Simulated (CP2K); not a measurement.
**NH2 (SMILES [NH2]): UPBE0/TZV2P-MOLOPT-PBE0-GTH (core potential)**

What is the vertical doublet–quartet gap of NH2 at UPBE0/TZV2P-MOLOPT-PBE0-GTH (core potential)? 

Program for the calculation: CP2K 2026.2.

1 further run of the same task is left out (set aside as unsound or not needed). Runs told in other sessions of the task aren't counted.

## Step 1: Starting point

NH2 has 3 atoms, charge 0, and is taken as a doublet. As SMILES, `[NH2]`. Geometry: relaxed at PBE0-D4/def2-TZVP.

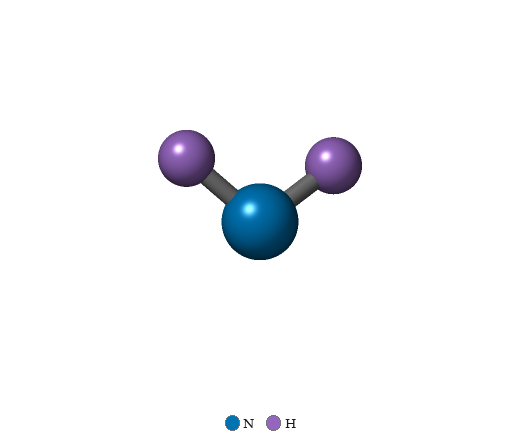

Viewed from a chosen angle; nitrogen blue, hydrogen purple.

## Step 2: The energy at UPBE0/TZV2P-MOLOPT-PBE0-GTH (core potential)

mol.inp reads:

```
&GLOBAL
  PROJECT mol
  RUN_TYPE ENERGY
  PRINT_LEVEL MEDIUM
&END GLOBAL

&FORCE_EVAL
  METHOD QUICKSTEP
  &DFT
    BASIS_SET_FILE_NAME BASIS_MOLOPT_UZH
    BASIS_SET_FILE_NAME BASIS_ADMM_UZH
    POTENTIAL_FILE_NAME POTENTIAL_UZH
    MULTIPLICITY 2
    LSD T
    &QS
      METHOD GPW
      EPS_DEFAULT 1.0E-10
    &END QS
    &MGRID
      CUTOFF 400
      REL_CUTOFF 50
      NGRIDS 4
    &END MGRID
    ! no periodic images
    &POISSON
      PERIODIC NONE
      POISSON_SOLVER MULTIPOLE
    &END POISSON
    ! self-consistent field
    &SCF
      SCF_GUESS ATOMIC
      EPS_SCF 1.0E-06
      MAX_SCF 60
      ADDED_MOS 3
      &DIAGONALIZATION
        ALGORITHM STANDARD
      &END DIAGONALIZATION
      &MIXING
        METHOD DIRECT_P_MIXING
        ALPHA 0.4
      &END MIXING
    &END SCF
    &XC
      &XC_FUNCTIONAL
        &PBE
          SCALE_X 0.75
          SCALE_C 1.0
        &END PBE
      &END XC_FUNCTIONAL
      &HF
        FRACTION 0.25
        &SCREENING
          EPS_SCHWARZ 1.0E-09
        &END SCREENING
        &MEMORY
          MAX_MEMORY 1050
        &END MEMORY
      &END HF
    &END XC
    &AUXILIARY_DENSITY_MATRIX_METHOD
      ADMM_TYPE ADMMS
      EXCH_CORRECTION_FUNC PBEX
    &END AUXILIARY_DENSITY_MATRIX_METHOD
    ! extra output
    &PRINT
      &MOMENTS
        PERIODIC F
        REFERENCE COM
        MAX_MOMENT 1
      &END MOMENTS
      &MO ON
        ENERGIES T
        OCCUPATION_NUMBERS T
        NDIGITS 6
        &EACH
          QS_SCF 0
        &END EACH
        ADD_LAST NUMERIC
      &END MO
      &HIRSHFELD OFF
      &END HIRSHFELD
    &END PRINT
  &END DFT
  &SUBSYS
    &CELL
      ABC 7.8 8.4 7.5
      PERIODIC NONE
    &END CELL
    &COORD
      N      0.337090    -0.200010     0.166180
      H      0.130750     0.805920     0.159430
      H     -0.467840    -0.605900    -0.325600
    &END COORD
    &TOPOLOGY
      &CENTER_COORDINATES
      &END CENTER_COORDINATES
    &END TOPOLOGY
    &KIND N
      BASIS_SET ORB TZV2P-MOLOPT-PBE0-GTH-q5
      BASIS_SET AUX_FIT admm-tzp-q5
      POTENTIAL GTH-PBE0-q5
    &END KIND
    &KIND H
      BASIS_SET ORB TZV2P-MOLOPT-PBE0-GTH-q1
      BASIS_SET AUX_FIT admm-tzp-q1
      POTENTIAL GTH-PBE0-q1
    &END KIND
  &END SUBSYS
&END FORCE_EVAL
```

Command:

```bash
$ OMP_NUM_THREADS=1 cp2k.psmp -i mol.inp > mol.out 2>&1
```

What it wrote:

```text
CP2K| version string:                                       CP2K version 2026.2
[...]
 GLOBAL| Method name                                                        CP2K
[...]
 GLOBAL| Run type                                                         ENERGY
[...]
 DFT| Spin unrestricted (spin-polarized) Kohn-Sham calculation               UKS
 DFT| Multiplicity                                                             2
[...]
 DFT| Charge                                                                   0
[...]
 FUNCTIONAL| PBE:
 QS| Method:                                                                 GPW
[...]
 QS| Density cutoff [a.u.]:                                                200.0
[...]
 QS| Relative density cutoff [a.u.]:                                        25.0
[...]
                             - Atoms:                                          3
[...]
                             - Spherical basis functions:                     57
[...]
 Number of electrons:                                                          4
[...]
     1 P_Mix/Diag. 0.40E+00    6.4     0.34025608       -10.6885852485 -1.07E+01
[...]
    20 DIIS/Diag.  0.71E-07    4.2     0.00000015       -11.0566958376 -7.18E-13
  *** SCF run converged in    20 steps ***
[...]
  Overlap energy of the core charge distribution:               0.00000012297028
  Self energy of the core charge distribution:                -27.64177388686548
  Core Hamiltonian energy:                                      8.15247234948489
  Hartree energy:                                              11.61973099113074
  Exchange-correlation energy:                                 -2.44529306261851
  Hartree-Fock Exchange energy:                                -0.74183235165684
  Total energy:                                               -11.05669583755493
[...]
  Ideal and single determinant S**2 :                    0.750000       0.753987
[...]
                     Mulliken Population Analysis
 #  Atom  Element  Kind  Atomic population (alpha,beta) Net charge  Spin moment
       1     N        1         3.109989     2.058562    -0.168551     1.051426
       2     H        2         0.445051     0.470712     0.084237    -0.025660
       3     H        2         0.444960     0.470726     0.084314    -0.025766
 # Total charge and spin        4.000000     3.000000     0.000000     1.000000
[...]
  Dipole moment [Debye]
    X= -0.1496394E+01 Y=  0.8878330E+00 Z= -0.7387445E+00  Total=      1.8902875
 ENERGY| Total FORCE_EVAL ( QS ) energy [hartree]            -11.056695837554926
[...]
```

Run time: 1.8 min. Hardware: 1 thread of Intel Xeon at 2.60GHz (Ice Lake), shared host; peak memory 0.76 GiB.

## Step 3: The quartet

gas.inp reads:

```
&GLOBAL
 PROJECT gas
 RUN_TYPE ENERGY
 PRINT_LEVEL MEDIUM
&END GLOBAL

&FORCE_EVAL
 METHOD QUICKSTEP
 &DFT
  BASIS_SET_FILE_NAME BASIS_MOLOPT_UZH
  BASIS_SET_FILE_NAME BASIS_ADMM_UZH
  POTENTIAL_FILE_NAME POTENTIAL_UZH
  MULTIPLICITY 4
  UNRESTRICTED_KOHN_SHAM T
  &QS
   METHOD GPW
   EPS_DEFAULT 1.0E-10
  &END QS
  &MGRID
   CUTOFF 400
   REL_CUTOFF 50
   NGRIDS 4
  &END MGRID
  &POISSON
   PERIODIC NONE
   POISSON_SOLVER MULTIPOLE
  &END POISSON
  &SCF
   SCF_GUESS ATOMIC
   EPS_SCF 1.0E-06
   MAX_SCF 60
   ADDED_MOS 3
   &DIAGONALIZATION
    ALGORITHM STANDARD
   &END DIAGONALIZATION
   &MIXING
    METHOD DIRECT_P_MIXING
    ALPHA 0.4
   &END MIXING
  &END SCF
  &XC
   &XC_FUNCTIONAL
    &PBE
     SCALE_X 0.75
     SCALE_C 1.0
    &END PBE
   &END XC_FUNCTIONAL
   &HF
    FRACTION 0.25
    &SCREENING
     EPS_SCHWARZ 1.0E-09
    &END SCREENING
    &MEMORY
     MAX_MEMORY 1050
    &END MEMORY
   &END HF
  &END XC
  &AUXILIARY_DENSITY_MATRIX_METHOD
   ADMM_TYPE ADMMS
   EXCH_CORRECTION_FUNC PBEX
  &END AUXILIARY_DENSITY_MATRIX_METHOD
  &PRINT
   &MOMENTS
    PERIODIC F
    REFERENCE COM
    MAX_MOMENT 1
   &END MOMENTS
   &MO ON
    ENERGIES T
    OCCUPATION_NUMBERS T
    NDIGITS 6
    &EACH
     QS_SCF 0
    &END EACH
    ADD_LAST NUMERIC
   &END MO
   &HIRSHFELD OFF
   &END HIRSHFELD
  &END PRINT
 &END DFT
 &SUBSYS
  &CELL
   ABC 7.8 8.4 7.5
   PERIODIC NONE
  &END CELL
  &COORD
   N      0.337090    -0.200010     0.166180
   H      0.130750     0.805920     0.159430
   H     -0.467840    -0.605900    -0.325600
  &END COORD
  &TOPOLOGY
   &CENTER_COORDINATES
   &END CENTER_COORDINATES
  &END TOPOLOGY
  &KIND N
   BASIS_SET ORB TZV2P-MOLOPT-PBE0-GTH-q5
   BASIS_SET AUX_FIT admm-tzp-q5
   POTENTIAL GTH-PBE0-q5
  &END KIND
  &KIND H
   BASIS_SET ORB TZV2P-MOLOPT-PBE0-GTH-q1
   BASIS_SET AUX_FIT admm-tzp-q1
   POTENTIAL GTH-PBE0-q1
  &END KIND
 &END SUBSYS
&END FORCE_EVAL
```

Command:

```bash
$ OMP_NUM_THREADS=1 cp2k.psmp -i gas.inp > gas.out 2>&1
```

What it wrote:

```text
CP2K| version string:                                       CP2K version 2026.2
[...]
 GLOBAL| Method name                                                        CP2K
[...]
 GLOBAL| Run type                                                         ENERGY
[...]
 DFT| Spin unrestricted (spin-polarized) Kohn-Sham calculation               UKS
 DFT| Multiplicity                                                             4
[...]
 DFT| Charge                                                                   0
[...]
 FUNCTIONAL| PBE:
 QS| Method:                                                                 GPW
[...]
 QS| Density cutoff [a.u.]:                                                200.0
[...]
 QS| Relative density cutoff [a.u.]:                                        25.0
[...]
                             - Atoms:                                          3
[...]
                             - Spherical basis functions:                     57
[...]
 Number of electrons:                                                          5
[...]
     1 P_Mix/Diag. 0.40E+00    5.1     1.41275119       -10.3924658907 -1.04E+01
[...]
    22 DIIS/Diag.  0.70E-07    4.4     0.00000056       -10.7445009165 -6.39E-14
  *** SCF run converged in    22 steps ***
[...]
  Overlap energy of the core charge distribution:               0.00000012297028
  Self energy of the core charge distribution:                -27.64177388686548
  Core Hamiltonian energy:                                      8.30025172408301
  Hartree energy:                                              11.73179400547113
  Exchange-correlation energy:                                 -2.40331236703668
  Hartree-Fock Exchange energy:                                -0.73146051515802
  Total energy:                                               -10.74450091653577
[...]
  Ideal and single determinant S**2 :                    3.750000       3.752986
[...]
                     Mulliken Population Analysis
 #  Atom  Element  Kind  Atomic population (alpha,beta) Net charge  Spin moment
       1     N        1         2.929265     1.268926     0.801810     1.660339
       2     H        2         1.033186     0.365624    -0.398810     0.667562
       3     H        2         1.037549     0.365450    -0.402999     0.672099
 # Total charge and spin        5.000000     2.000000     0.000000     3.000000
[...]
  Dipole moment [Debye]
    X=  0.9309778E+00 Y= -0.5464850E+00 Z=  0.4601708E+00  Total=      1.1735087
 ENERGY| Total FORCE_EVAL ( QS ) energy [hartree]            -10.744500916535770
[...]
```

It took 1.7 min on 1 thread of Intel Xeon at 2.60GHz (Ice Lake), shared host; peak memory 0.76 GiB.

## Step 4: Outcome

At UPBE0/TZV2P-MOLOPT-PBE0-GTH (core potential):

```
                                        quantity         value
                           doublet: total energy  -11.05670 Eh
                          doublet: dipole moment        1.89 D
     doublet: HOMO energy (highest over α and β)      -8.65 eV
      doublet: LUMO energy (lowest over α and β)      -2.53 eV
                                   doublet: ⟨S²⟩         0.754
                           quartet: total energy  -10.74450 Eh
                          quartet: dipole moment        1.17 D
     quartet: HOMO energy (highest over α and β)      -0.98 eV
                                   quartet: ⟨S²⟩         3.753
vertical energy of the quartet above the doublet      8.495 eV
```

In words: At this shape the quartet lies 8.50 eV (196 kcal/mol) above the doublet.
